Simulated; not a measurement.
## Hybrid functionals on random alloy of the zinc-blende GaP-InP line, x = 0.75 (64 atoms)

Aim: see how levels and forces of random alloy of the zinc-blende GaP-InP line, x = 0.75 (64 atoms) change from semilocal to hybrid functionals, and at what cost.

Program: an electronic-structure code. Level of theory: Kohn-Sham DFT, PBE, PAW (set soft_2), plane waves. Results are calculated unless marked as measured.

## 1. Set-up

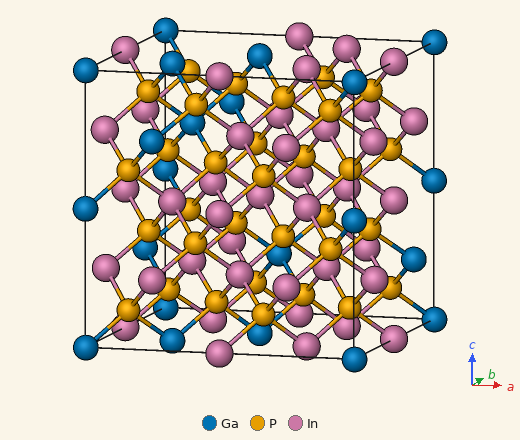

The starting structure, seen slightly off an axis (gallium blue, phosphorus orange, indium pink). Bonds to atoms that aren't drawn are left out. Some periodic images of atoms are drawn too.

The cell holds 64 atoms: 8 Ga, 32 P and 24 In. Its edges and angles: a = 11.695 Å, b = 11.695 Å, c = 11.695 Å, α = 90.0°, β = 90.0°, γ = 90.0°. It derives from GaP (zinc-blende GaP-InP) and InP, repeated 2×2×2. Zinc-blende GaP-InP: 64 atoms, 24 of 32 Ga sites given to In at random, cell and internal coordinates interpolated linearly between the end members (Vegard's rule); not relaxed, displaced by a Gaussian of 0.02 Å. Lattice constants are starting values near those of PBE.

Before any run, some limits are plain. The host structure and its lattice constant were typed by rule, without a check against the phase diagram. The Brillouin zone is sampled at Γ only, in a cell whose shortest periodic width is 12 Å.

## 2. Plane-wave single point

The first run fixes the reference, at a cutoff of 420 eV.

input.yaml

```yaml
crystal:
  lattice:
    - [11.695, 0.0, 0.0]
    - [0.0, 11.695, 0.0]
    - [0.0, 0.0, 11.695]
  atoms:
    - { symbol: Ga, position: [0.00278, 0.99895, 0.9991] }
    - { symbol: P, position: [0.12317, 0.12648, 0.12106] }
    - { symbol: In, position: [0.00298, 0.2487, 0.25055] }
    - { symbol: P, position: [0.12457, 0.3775, 0.37148] }
    - { symbol: In, position: [0.24945, 0.99934, 0.25194] }
    - { symbol: P, position: [0.37312, 0.12471, 0.3735] }
    - { symbol: Ga, position: [0.25007, 0.251, 0.99812] }
    - { symbol: P, position: [0.37696, 0.37654, 0.12586] }
    - { symbol: Ga, position: [0.00154, 0.99883, 0.49979] }
    - { symbol: P, position: [0.1234, 0.12454, 0.62591] }
    - { symbol: In, position: [0.99882, 0.24932, 0.74882] }
    - { symbol: P, position: [0.12355, 0.37385, 0.87498] }
    - { symbol: Ga, position: [0.24809, 0.0004, 0.75284] }
    - { symbol: P, position: [0.37627, 0.12467, 0.87348] }
    - { symbol: In, position: [0.24872, 0.25289, 0.50009] }
    - { symbol: P, position: [0.37391, 0.37533, 0.62859] }
    - { symbol: In, position: [0.00021, 0.50106, 0.00051] }
    - { symbol: P, position: [0.1244, 0.62305, 0.1244] }
    - { symbol: Ga, position: [0.99964, 0.751, 0.25143] }
    - { symbol: P, position: [0.12659, 0.87549, 0.37651] }
    - { symbol: In, position: [0.24871, 0.50214, 0.25088] }
    - { symbol: P, position: [0.37449, 0.62584, 0.37487] }
    - { symbol: In, position: [0.25194, 0.7526, 0.00374] }
    - { symbol: P, position: [0.37261, 0.87253, 0.12414] }
    - { symbol: In, position: [0.00027, 0.5015, 0.50054] }
    - { symbol: P, position: [0.12154, 0.62448, 0.62642] }
    - { symbol: In, position: [0.00039, 0.7513, 0.74962] }
    - { symbol: P, position: [0.12466, 0.87532, 0.8757] }
    - { symbol: Ga, position: [0.25034, 0.5002, 0.74885] }
    - { symbol: P, position: [0.37565, 0.62521, 0.87693] }
    - { symbol: In, position: [0.25205, 0.75032, 0.49936] }
    - { symbol: P, position: [0.37391, 0.87572, 0.62513] }
    - { symbol: In, position: [0.49941, 7.0e-05, 0.99894] }
    - { symbol: P, position: [0.62619, 0.12424, 0.12709] }
    - { symbol: In, position: [0.50069, 0.25102, 0.24813] }
    - { symbol: P, position: [0.62529, 0.37627, 0.37337] }
    - { symbol: In, position: [0.74954, 6.0e-05, 0.24765] }
    - { symbol: P, position: [0.87554, 0.12645, 0.37353] }
    - { symbol: In, position: [0.7506, 0.24776, 0.99993] }
    - { symbol: P, position: [0.87224, 0.37692, 0.1257] }
    - { symbol: In, position: [0.49996, 0.99867, 0.50218] }
    - { symbol: P, position: [0.62836, 0.12182, 0.62711] }
    - { symbol: In, position: [0.50278, 0.25058, 0.74795] }
    - { symbol: P, position: [0.62648, 0.37469, 0.87397] }
    - { symbol: In, position: [0.7479, 0.00094, 0.75136] }
    - { symbol: P, position: [0.87393, 0.12589, 0.87304] }
    - { symbol: In, position: [0.75137, 0.25008, 0.49968] }
    - { symbol: P, position: [0.87483, 0.37649, 0.62628] }
    - { symbol: Ga, position: [0.50091, 0.50024, 0.00013] }
    - { symbol: P, position: [0.62606, 0.6254, 0.12617] }
    - { symbol: Ga, position: [0.49947, 0.74584, 0.25178] }
    - { symbol: P, position: [0.62874, 0.87575, 0.37483] }
    - { symbol: In, position: [0.74977, 0.4998, 0.25003] }
    - { symbol: P, position: [0.87308, 0.62412, 0.37329] }
    - { symbol: In, position: [0.75043, 0.74949, 0.00085] }
    - { symbol: P, position: [0.8747, 0.87669, 0.12537] }
    - { symbol: In, position: [0.50375, 0.49676, 0.49889] }
    - { symbol: P, position: [0.62654, 0.62932, 0.62457] }
    - { symbol: In, position: [0.50007, 0.74961, 0.75228] }
    - { symbol: P, position: [0.62451, 0.87616, 0.87445] }
    - { symbol: In, position: [0.74782, 0.50054, 0.75086] }
    - { symbol: P, position: [0.87721, 0.62481, 0.87394] }
    - { symbol: In, position: [0.75096, 0.75041, 0.50048] }
    - { symbol: P, position: [0.87487, 0.87698, 0.62563] }
kpoints:
  mp_grid: { grid: [1, 1, 1] }
hamiltonian:
  xc: pbe
scf:
  occupations: { method: fixed }
output:
  forces: true
  stress: true
  populations: true
  dos:
    method: { smearing: { sigma: 0.08 } }
    de: 0.1
    projected: { site_lists: { Ga: [Ga], In: [In], P: [P] } }
  eigenvalues: true
  write_density: true
  write_potential: true
  volumetric_format: npy
```

The run is started by

```console
$ dft run input.yaml --threads 4 --pin off --max-ram 8192MiB --backend cpu --events-out ev --progress --plain --runs-dir out
```

Numbers of over 12 decimals in the logs are rounded to 6 here.

Log:

```text
Engine: dft, x86_64-unknown-linux-gnu
Pseudopotentials: kind: paw
Pseudopotential: Ga, paw, valence charge 13, recommended cutoff 420 eV (normal), Ga.paw
Pseudopotential: P, paw, valence charge 5, recommended cutoff 420 eV (normal), P.paw
Pseudopotential: In, paw, valence charge 13, recommended cutoff 420 eV (normal), In.paw
Functional definition: PBE
  parameter kappa = 0.804
  parameter beta = 0.066725
  exchange = pbe_x(kappa = kappa, mu = beta*pi^2/3)
  correlation = pbe_c(beta = beta)
Crystal: 64 atoms, lattice volume = 1599.561 Å³
Basis set: ecut = 420 eV, 31343 PW (Γ), exchange–correlation on 160×160×160 points (8 copies of the dense FFT grid, shifted against one another)
Bands: 352, of which v1, the nominal top of the filled ones, is band 288 counted from 1 (287 counted from 0)
Symmetry: 1 space group operations
Space group: P1 (ITA 1), of the structure as read, at distance tolerance 1.2e-4 Å
k-points: 1
Non-local potential: Ga, projectors of the file, l = 0: 2, l = 1: 2, l = 2: 3, l = 3: 1
Non-local potential: P, projectors of the file, l = 0: 2, l = 1: 2, l = 2: 2
Non-local potential: In, projectors of the file, l = 0: 2, l = 1: 2, l = 2: 2, l = 3: 2
PAW form: soft (Blöchl's): semilocal exchange-correlation on the pseudo side does not see the compensation charge
PAW one-centre angular grid: Ga, 590 points (default); XC on 64 Gauss nodes
PAW one-centre angular grid: P, 110 points (default); XC on 64 Gauss nodes
PAW one-centre angular grid: In, 590 points (default); XC on 64 Gauss nodes
Initial density: superposition of atomic densities (neutral atoms: chi_scale 0, normalization atom), corrected by the library's trained network
Initial wavefunctions: pseudopotential atomic-orbital guess
Functional: x = pbe(κ = 0.804, μ = 0.219515), c = pbe(β = 0.066725)
SCF iter   1: F=—  HF=-188805.187752 eV  |F-HF|=—  |Δ(HF+E_count)|=         —  Δρ=9.84e-4  dr2=1.77e-2  ethr=1.77e-3  ⟨swp⟩=5.0  Hψ=1317  notcnv=0  defer=59
preconditioner: auto → Resta (q_TF=auto, 2.301 Å⁻¹)  ε∞=3.8  [insulator: Δε(μ)=0.573 eV  Ē_g=13.378 eV  n_scr=340 (ndim 8)  ℏωp=22.3 eV  f_vac=0.025  ε∞_Penn≈3.8]
SCF iter   2: F=—  HF=-188805.177203 eV  |F-HF|=—  |Δ(HF+E_count)|=   1.05e-2  Δρ=4.69e-4  dr2=3.48e-3  ethr=3.08e-6  ⟨swp⟩=3.0  Hψ=697  notcnv=0  defer=62
SCF iter   3: F=—  HF=-188805.178442 eV  |F-HF|=—  |Δ(HF+E_count)|=   1.24e-3  Δρ=2.03e-4  dr2=4.98e-4  ethr=6.04e-7  ⟨swp⟩=2.0  Hψ=583  notcnv=0  defer=62
SCF iter   4: F=—  HF=-188805.178341 eV  |F-HF|=—  |Δ(HF+E_count)|=   1.01e-4  Δρ=6.68e-5  dr2=1.04e-4  ethr=8.64e-8  ⟨swp⟩=2.0  Hψ=581  notcnv=0  defer=62
SCF iter   5: F=—  HF=-188805.178409 eV  |F-HF|=—  |Δ(HF+E_count)|=   6.78e-5  Δρ=2.24e-5  dr2=1.30e-5  ethr=1.81e-8  ⟨swp⟩=2.0  Hψ=581  notcnv=0  defer=62
SCF iter   6: F=—  HF=-188805.178017 eV  |F-HF|=—  |Δ(HF+E_count)|=   3.92e-4  Δρ=6.33e-6  dr2=1.34e-6  ethr=2.26e-9  ⟨swp⟩=2.0  Hψ=421  notcnv=0  defer=62
SCF iter   7: F=—  HF=-188805.178018 eV  |F-HF|=—  |Δ(HF+E_count)|=   7.64e-7  Δρ=2.21e-6  dr2=1.93e-7  ethr=2.32e-10  ⟨swp⟩=3.0  Hψ=644  notcnv=0  defer=62
SCF iter   8: F=-188805.178018 eV  HF=-188805.178018 eV  |F-HF|=3.68e-8  |Δ(HF+E_count)|=   8.80e-8  Δρ=1.08e-6  dr2=3.21e-8  ethr=1.74e-11  ⟨swp⟩=26.0  Hψ=3691  notcnv=0
SCF 1 converged in 8 iterations: F = -188805.178018 eV  dr2 = 3.21e-8
  greatest PAW one-centre occupation: 0.995 electrons in one spin orbital (limit 2), on the Ga atom at site 50 (counted from 0), in its partial waves of l = 2
SCF converged after 8 iterations
Free energy (F): -188805.178018 eV
Harris-Foulkes:  -188805.178018 eV  (|F-HF|=3.68e-8)
Internal energy: -188805.178018 eV  (E = F + TS)
E sigma→0 (E₀):  -188805.178018 eV
Fermi energy:    6.561553 eV
--- Per-component energies (eV) ---
  E_band       = -1964.290406
  E_kinetic    = 8996.292274
  E_local      = -52191.639459  (includes V_loc(G=0)·N_el)
  E_nonlocal   = 13309.805327
  E_hartree    = 21782.708190
  E_xc         = -7666.261650
  E_vxc        = -4765.030963  (∫ρ·V_xc dr)
  E_paw        = -133889.185899  (= ΣΔE_a)
  E_vpaw       = -10879.128071  (= ΣTr[D̂ρ^β])
  E_aug_tail   = -0.000287  (compensation charges beyond the density's cutoff)
  E_ewald      = -39146.896513
  E_smearing   = -0.000000  (= −TS)
  E_closure    = 0.000000  (closes the sum)
  Σ components = -188805.178018   (vs F -188805.178018, Δ=0.00e0)
--- Forces (eV/Å), atoms counted from 1 ---
  atom   1  Ga    -0.24734688     0.15797336    -0.05558850
  atom   2  P      0.39794977    -0.26991856    -0.97387086
  atom   3  In    -0.37564128     0.23738887    -0.30666944
  atom   4  P      0.01954251    -0.11774766     0.46551741
  atom   5  In    -0.11217315     0.12542530    -0.50429828
  atom   6  P      0.31727697     0.22011812     0.29583761
  atom   7  Ga     0.05680187     0.00267412    -0.03895444
  atom   8  P     -0.24093931     0.06149642    -1.36530307
  atom   9  Ga    -0.16122937     0.10989947     0.06017081
  atom  10  P      0.21538650    -1.19584017    -0.19497564
  atom  11  In     0.05109129     0.04522585     0.07820535
  atom  12  P      1.35759766     0.11555664    -0.04922446
  atom  13  Ga     0.04328339     0.03596041    -0.15702111
  atom  14  P     -1.30242274     0.16026039     0.00864766
[...]
atom  63  In     0.23349638     0.13726600    -0.14195575
  atom  64  P      0.63703293     0.54968472    -0.65637310
  max |Σ_I F_I| component: 1.30e-5 eV/Å
--- Stress (GPa, compression-positive) ---
        0.751476       0.085565      -0.021682
        0.085565       0.810373       0.119842
       -0.021682       0.119842       0.815902
  P = ⅓ Tr σ = 0.7926 GPa (7.926 kbar)
--- Band table (eV) ---
  k-point 0: bands = ["-8.0299", "-8.0281", "-8.0269", "-8.0243", [... 336 levels ...], "11.2425", "11.2594", "11.2744", "11.2827", "11.2990", "11.3177", "11.5030", "11.5690", "11.5872", "11.6145", "11.6265", "11.6368"]
--- Löwdin populations: 64 sites ---
  site symbol       q [e]
     0     Ga     12.8863
     1      P      5.1715
     2     In     12.6777
[...]
63      P      5.2289
  spilling = 0.002388 (of n_electrons = 576.000000)
```

Elapsed: 11 s, on 4 threads of INTEL XEON PLATINUM 8581C at 2.30GHz (Emerald Rapids), shared host; peak memory 2 GiB; 41 s of CPU time.

In the SCF lines HF is the Harris–Foulkes energy and dr2 the Hartree energy of the density residual, in eV; the loop may stop once dr2 is under the threshold and the program's other checks hold. Hψ counts applications of the Hamiltonian.

Numbers from this run:

```yaml
free_energy: -188805.1780 eV
free_energy_per_atom: -2950.0809 eV/atom
scf_cycles: 8
pressure: 0.7926 GPa
r_m_s_force_component: 0.4704 eV/Å
longest_force: 1.617 eV/Å
fermi_energy: 6.562 eV
spacing_of_highest_filled_and_lowest_empty_level: 0.5643 eV
spilling_of_the_projection: 0.002388
```

The r.m.s. force component of 0.47 eV/Å and the pressure of 0.79 GPa set the scale for the differences below.

(Continued in part 2 of 4.)

[Logs are printed without paths, hosts, clocks, repeated set-up lines and the standing remarks that a program may print on its own settings, such as how far it seeks lower states.]

[Hosts, paths, dates, database ids (printed as entryN), source tags and the programs' standing remarks are cut or masked in the printed files.]
